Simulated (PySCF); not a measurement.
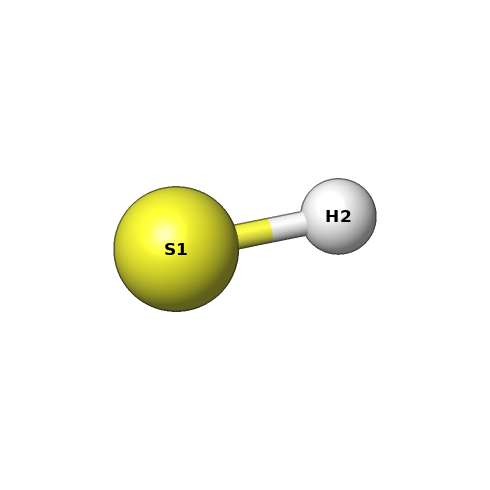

State: neutral, doublet. Computed geometry: GFN2-xTB optimisation. No frequency run is at hand to confirm it as a minimum. Properties computed with UKS B3LYP, pcH-1 on H S, non-relativistic (PySCF 2.14.0).

Give the isotropic hyperfine couplings (Fermi-contact term alone) of S1, H2.

| atom | isotope | a_iso (MHz) |
| --- | --- | --- |
| S1 | 33S | 17.1 |
| H2 | 1H | −39.5 |

The run warned: orbitally degenerate or nearly so: second-order g, spin-orbit hyperfine and D do not apply.

Run time: the PySCF run behind this (2 atoms in its input) took 1.5 s (wall time) on one thread (processor not recorded).
